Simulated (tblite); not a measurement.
Geometry relaxation of C₅H₉FO₃Si

- system: C₅H₉FO₃Si
- method: GFN2-xTB geometry optimisation, gas phase (tblite 0.8.0)

It belongs to a series of runs on one base structure; here: H on C replaced by COOH.

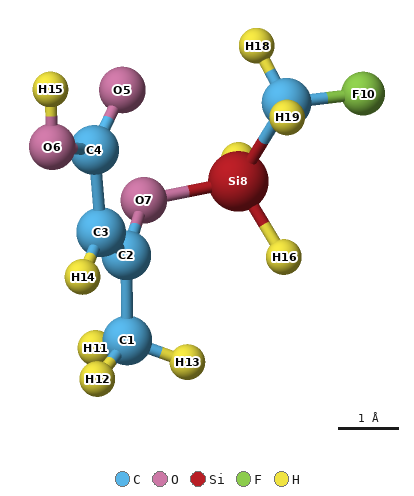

*The structure as given in the input (ball-and-stick view, seen at a tilt; atoms are numbered from 1 in the order of the input).*

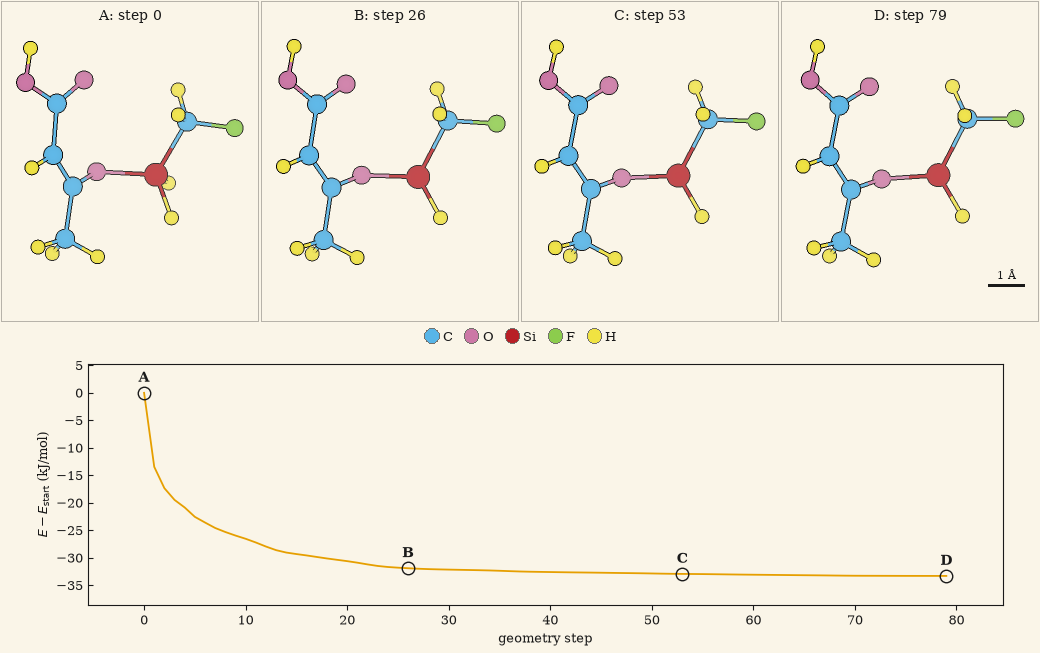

*Frames of the relaxation (ball-and-stick view, seen at a tilt) above the curves, on which the letters mark them (steps are counted from 0).*

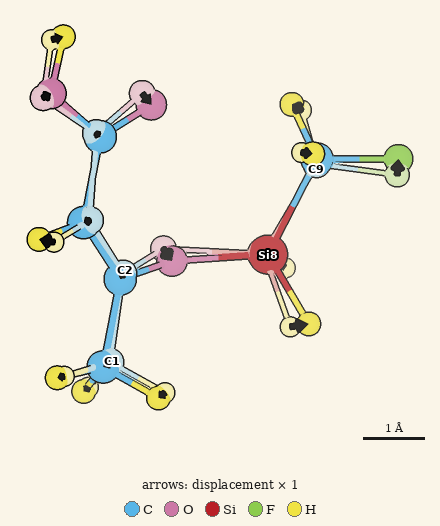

*Start (faint) and end (solid) with the displacements as black arrows, at true length (ball-and-stick view, seen at a tilt). The two geometries are laid on each other by the best rigid fit.*

After 79 geometry steps the energy has fallen by 33.3 kJ/mol. The largest force component goes from 1.5 to 0.01 eV/Å. The atom that moves furthest after the best rigid fit is H17 (0.37 Å). Largest moves by element: H 0.37 Å, O 0.33 Å, F 0.31 Å, C 0.15 Å, Si 0.07 Å. Among the contacts that change: Si8–C9 1.848 → 1.914 Å, C2–O7 1.390 → 1.328 Å, O7–Si8 1.677 → 1.625 Å, C9–F10 1.356 → 1.386 Å. Among the angles that change: C2–O7–Si8 120.8° → 141.3°, H16–Si8–H17 106.3° → 114.4°, O7–Si8–H17 107.4° → 99.6°. (Atoms are counted from 1 in the order of the input.)

The input and output of the run follow.

### Input
```
{"job": {"kind": "relax", "xc": "GFN2-xTB", "basis": "xTB"}, "charge": 0, "multiplicity": 1}
C     -1.482800     0.471900    -1.959700
C     -0.924000     0.436100    -0.576500
C     -1.621700    -0.054700     0.470700
C     -1.165900    -0.045500     1.852900
O     -0.044700     0.143500     2.292200
O     -2.195100    -0.350000     2.675800
O      0.293200     1.084400    -0.400400
Si     1.733000     0.336400    -0.824100
C      2.468400    -0.703500     0.515000
F      3.602300    -1.295100     0.065600
H     -1.413000     1.484200    -2.372800
H     -2.554800     0.194600    -1.972300
H     -0.963900    -0.213800    -2.610100
H     -2.614500    -0.471200     0.306700
H     -1.795800    -0.312300     3.575800
H      1.475300    -0.491700    -2.032300
H      2.679400     1.400100    -1.241900
H      2.727800    -0.108500     1.390300
H      1.787000    -1.495600     0.837600
```

The first line tells a small driver script what to run in tblite; the rest is the geometry in Å.

Launch command:
```bash
OMP_NUM_THREADS=1 python <driver script> task.json out
```

### Output
```
step      E/eV     max force
  0    -924.83240    2.135
  1    -924.97186    0.906
  2    -925.01210    0.882
  3    -925.03419    0.419
  4    -925.04847    0.361
  5    -925.06611    0.364
  6    -925.07679    0.397
  7    -925.08708    0.261
  8    -925.09466    0.230
  9    -925.10134    0.177
 10    -925.10742    0.222
 11    -925.11440    0.204
 12    -925.12205    0.191
 13    -925.12886    0.167
 14    -925.13339    0.145
 15    -925.13622    0.110
 16    -925.13880    0.122
 17    -925.14168    0.121
 18    -925.14451    0.141
 19    -925.14706    0.145
 20    -925.14958    0.143
 21    -925.15246    0.154
 22    -925.15571    0.147
 23    -925.15862    0.128
 24    -925.16058    0.094
 25    -925.16187    0.087
 26    -925.16294    0.095
 27    -925.16387    0.084
 28    -925.16459    0.058
 29    -925.16510    0.050
 30    -925.16551    0.055
 31    -925.16589    0.051
 32    -925.16626    0.047
 33    -925.16665    0.042
 34    -925.16711    0.062
 35    -925.16772    0.073
 36    -925.16842    0.060
 37    -925.16906    0.057
 38    -925.16950    0.048
 39    -925.16982    0.047
 40    -925.17012    0.039
 41    -925.17042    0.041
 42    -925.17070    0.041
 43    -925.17093    0.033
 44    -925.17115    0.036
 45    -925.17140    0.050
 46    -925.17168    0.053
 47    -925.17194    0.036
 48    -925.17218    0.037
 49    -925.17245    0.041
 50    -925.17279    0.061
 51    -925.17315    0.058
 52    -925.17344    0.039
 53    -925.17364    0.031
 54    -925.17380    0.028
 55    -925.17397    0.035
 56    -925.17420    0.032
 57    -925.17445    0.040
 58    -925.17471    0.039
 59    -925.17494    0.037
 60    -925.17515    0.035
 61    -925.17534    0.028
 62    -925.17553    0.029
 63    -925.17572    0.037
 64    -925.17592    0.043
 65    -925.17610    0.038
 66    -925.17627    0.029
 67    -925.17646    0.044
 68    -925.17669    0.047
 69    -925.17691    0.033
 70    -925.17707    0.026
 71    -925.17714    0.022
 72    -925.17718    0.019
 73    -925.17723    0.021
 74    -925.17729    0.018
 75    -925.17735    0.014
 76    -925.17737    0.010
 77    -925.17739    0.011
 78    -925.17741    0.012
 79    -925.17743    0.010
```

### Trajectory as extended XYZ (Å, eV, eV/Å), 6 of the 80 frames kept, from step=0 to step=79
```
19
Properties=species:S:1:pos:R:3:forces:R:3 step=0 energy=-924.83240
C    -1.4828    0.4719   -1.9597   -0.8700   0.2110   0.0210
C    -0.9240    0.4361   -0.5765    0.5300   0.8690   0.6390
C    -1.6217   -0.0547    0.4707    0.2420   0.1910  -0.6240
C    -1.1659   -0.0455    1.8529    0.3910  -0.2090   0.1690
O    -0.0447    0.1435    2.2922   -0.7960  -0.0510  -0.4800
O    -2.1951   -0.3500    2.6758    0.8540   0.2130   0.7030
O     0.2932    1.0844   -0.4004   -0.4180  -1.4960  -0.6010
Si    1.7330    0.3364   -0.8241   -0.7930   1.3710  -1.4310
C     2.4684   -0.7035    0.5150   -0.4760  -0.2220   1.0040
F     3.6023   -1.2951    0.0656    0.7650  -0.4320  -0.1910
H    -1.4130    1.4842   -2.3728    0.2040  -0.2310   0.0990
H    -2.5548    0.1946   -1.9723    0.5850   0.0790   0.1680
H    -0.9639   -0.2138   -2.6101    0.2970  -0.0940  -0.1670
H    -2.6145   -0.4712    0.3067    0.3500   0.1760   0.1060
H    -1.7958   -0.3123    3.5758   -0.5860  -0.1390  -0.3070
H     1.4753   -0.4917   -2.0323    0.0310   0.0530   0.2990
H     2.6794    1.4001   -1.2419   -0.4570  -0.1340   0.2680
H     2.7278   -0.1085    1.3903    0.0740  -0.0330   0.1890
H     1.7870   -1.4956    0.8376    0.0720  -0.1210   0.1350
19
Properties=species:S:1:pos:R:3:forces:R:3 step=16 energy=-925.13880
C    -1.5126    0.4846   -1.9679    0.0030   0.0050   0.0230
C    -0.9485    0.4590   -0.5824   -0.0300  -0.1090  -0.0450
C    -1.6368   -0.0005    0.4730   -0.0810   0.0330  -0.0280
C    -1.1367   -0.0475    1.8400    0.0210   0.0600  -0.0330
O    -0.0062    0.1549    2.2156   -0.0470  -0.0380   0.0180
O    -2.1346   -0.3592    2.6920    0.0270   0.0030   0.0250
O     0.2940    0.9288   -0.4823   -0.0030  -0.0160  -0.0200
Si    1.7427    0.3130   -0.8988    0.0400   0.0290  -0.0710
C     2.4740   -0.7254    0.5272    0.0190   0.0040  -0.0070
F     3.6527   -1.3413    0.1461    0.0400   0.0050  -0.0370
H    -1.4037    1.4868   -2.3777    0.0210  -0.0170  -0.0410
H    -2.5588    0.2012   -1.9789   -0.0160  -0.0280   0.0090
H    -0.9389   -0.2011   -2.5928   -0.0500   0.0650   0.0010
H    -2.6497   -0.3375    0.3459   -0.0940   0.0190   0.0090
H    -1.8123   -0.3545    3.6046    0.0630  -0.0300   0.0510
H     1.5914   -0.5661   -2.0680    0.0570   0.0410   0.0210
H     2.4563    1.5528   -1.1562    0.0820  -0.0040  -0.0030
H     2.7123   -0.1161    1.3978    0.0090   0.0580   0.0960
H     1.8056   -1.5225    0.8551   -0.0610  -0.0800   0.0310
19
Properties=species:S:1:pos:R:3:forces:R:3 step=32 energy=-925.16626
C    -1.5525    0.4708   -1.9835   -0.0090  -0.0040  -0.0170
C    -0.9866    0.4226   -0.6009    0.0190   0.0070  -0.0080
C    -1.7043    0.0597    0.4764    0.0100   0.0030  -0.0050
C    -1.1505   -0.0285    1.8214    0.0000   0.0070   0.0040
O     0.0015    0.1344    2.1501   -0.0120  -0.0170  -0.0150
O    -2.1017   -0.3507    2.7219   -0.0130  -0.0100   0.0010
O     0.2800    0.8139   -0.5106    0.0260   0.0300  -0.0090
Si    1.7735    0.3022   -0.8924    0.0240   0.0110  -0.0280
C     2.4879   -0.7272    0.5516    0.0010  -0.0040  -0.0160
F     3.6866   -1.3169    0.1871    0.0160   0.0010   0.0080
H    -1.4342    1.4771   -2.3805   -0.0150   0.0120  -0.0270
H    -2.5990    0.1913   -2.0002   -0.0410  -0.0020   0.0230
H    -0.9856   -0.2027   -2.6236    0.0110  -0.0120  -0.0170
H    -2.7460   -0.1932    0.3757    0.0050   0.0020   0.0260
H    -1.7100   -0.4104    3.6065    0.0090   0.0070  -0.0020
H     1.7508   -0.5404   -2.0958   -0.0160   0.0100   0.0250
H     2.4622    1.5694   -1.0987   -0.0100  -0.0120   0.0270
H     2.6962   -0.1218    1.4360   -0.0210  -0.0020   0.0060
H     1.8219   -1.5403    0.8521    0.0180  -0.0270   0.0250
19
Properties=species:S:1:pos:R:3:forces:R:3 step=47 energy=-925.17194
C    -1.5872    0.4687   -1.9948    0.0050   0.0060  -0.0050
C    -0.9897    0.4416   -0.6221   -0.0020  -0.0190   0.0050
C    -1.6963    0.0884    0.4666   -0.0020   0.0020   0.0100
C    -1.1328   -0.0240    1.8054   -0.0010  -0.0110  -0.0010
O     0.0273    0.1009    2.1226    0.0060   0.0070  -0.0100
O    -2.0820   -0.3351    2.7128    0.0010   0.0010  -0.0130
O     0.2793    0.8304   -0.5534   -0.0220  -0.0070  -0.0270
Si    1.7794    0.2923   -0.8732   -0.0240   0.0170   0.0210
C     2.4913   -0.7431    0.5694   -0.0050  -0.0040   0.0080
F     3.7228   -1.2724    0.2183    0.0020   0.0050   0.0030
H    -1.4861    1.4655   -2.4196   -0.0050   0.0240   0.0120
H    -2.6338    0.1835   -1.9780    0.0090   0.0150   0.0180
H    -1.0360   -0.2141   -2.6393    0.0170  -0.0190   0.0100
H    -2.7432   -0.1471    0.3794   -0.0020  -0.0160   0.0150
H    -1.6831   -0.4221    3.5925    0.0100   0.0170  -0.0270
H     1.7650   -0.5343   -2.0849    0.0090  -0.0190  -0.0030
H     2.4753    1.5608   -1.0255    0.0150   0.0160  -0.0140
H     2.6575   -0.1388    1.4639   -0.0160  -0.0180   0.0080
H     1.8627   -1.5919    0.8525    0.0030   0.0030  -0.0100
19
Properties=species:S:1:pos:R:3:forces:R:3 step=63 energy=-925.17572
C    -1.6138    0.4789   -2.0038   -0.0070  -0.0060   0.0000
C    -0.9981    0.4423   -0.6399    0.0160   0.0140  -0.0070
C    -1.6881    0.0788    0.4560    0.0040  -0.0030  -0.0140
C    -1.1063   -0.0273    1.7858   -0.0110   0.0050  -0.0100
O     0.0582    0.1017    2.0853   -0.0050   0.0080   0.0180
O    -2.0442   -0.3280    2.7073    0.0140   0.0160   0.0030
O     0.2689    0.8392   -0.5909    0.0070  -0.0130  -0.0160
Si    1.7784    0.2943   -0.8501   -0.0070  -0.0070   0.0210
C     2.4776   -0.7540    0.5904   -0.0130  -0.0060   0.0120
F     3.7441   -1.2132    0.2619   -0.0150   0.0100   0.0180
H    -1.5117    1.4752   -2.4312    0.0080  -0.0040   0.0270
H    -2.6620    0.2029   -1.9685   -0.0050   0.0050  -0.0060
H    -1.0766   -0.2112   -2.6529    0.0030  -0.0020  -0.0050
H    -2.7349   -0.1619    0.3847   -0.0040  -0.0140   0.0020
H    -1.6349   -0.3894    3.5838    0.0100  -0.0110   0.0030
H     1.8005   -0.5527   -2.0479   -0.0140  -0.0030  -0.0340
H     2.4727    1.5634   -1.0049    0.0100   0.0070   0.0100
H     2.5815   -0.1868    1.5175   -0.0010  -0.0030  -0.0170
H     1.8789   -1.6431    0.8098    0.0120   0.0070  -0.0050
19
Properties=species:S:1:pos:R:3:forces:R:3 step=79 energy=-925.17743
C    -1.6257    0.4834   -2.0085    0.0010   0.0000   0.0040
C    -0.9993    0.4337   -0.6499    0.0010   0.0030  -0.0010
C    -1.6797    0.0634    0.4497    0.0030  -0.0030  -0.0020
C    -1.0908   -0.0222    1.7778   -0.0020   0.0100   0.0010
O     0.0727    0.1285    2.0717   -0.0020   0.0020   0.0070
O    -2.0186   -0.3221    2.7092    0.0000  -0.0090  -0.0020
O     0.2665    0.8347   -0.6108    0.0010   0.0010  -0.0060
Si    1.7782    0.2863   -0.8476    0.0010   0.0000   0.0020
C     2.4627   -0.7636    0.5989   -0.0040   0.0040  -0.0060
F     3.7520   -1.1808    0.3080    0.0040  -0.0010  -0.0020
H    -1.5148    1.4846   -2.4216   -0.0020  -0.0030  -0.0010
H    -2.6769    0.2193   -1.9694    0.0010  -0.0020   0.0000
H    -1.0997   -0.2037   -2.6701   -0.0020   0.0010   0.0040
H    -2.7239   -0.1911    0.3858    0.0000   0.0030  -0.0020
H    -1.5998   -0.3739    3.5819    0.0010   0.0000   0.0030
H     1.8029   -0.5483   -2.0558    0.0030  -0.0010  -0.0040
H     2.4776    1.5555   -0.9795    0.0020   0.0000  -0.0010
H     2.5204   -0.2015    1.5324   -0.0020  -0.0020   0.0060
H     1.8863   -1.6730    0.7903   -0.0050  -0.0010   0.0000
```

### Summary

```csv
quantity,value
outcome,converged
total energy,−925.1774 eV
hardware,"1 CPU thread, shared host"
wall time,0.55 s
peak memory,0.18 GiB
```

Hardware used: one thread of Arm Neoverse V2. The machine was shared with other jobs.
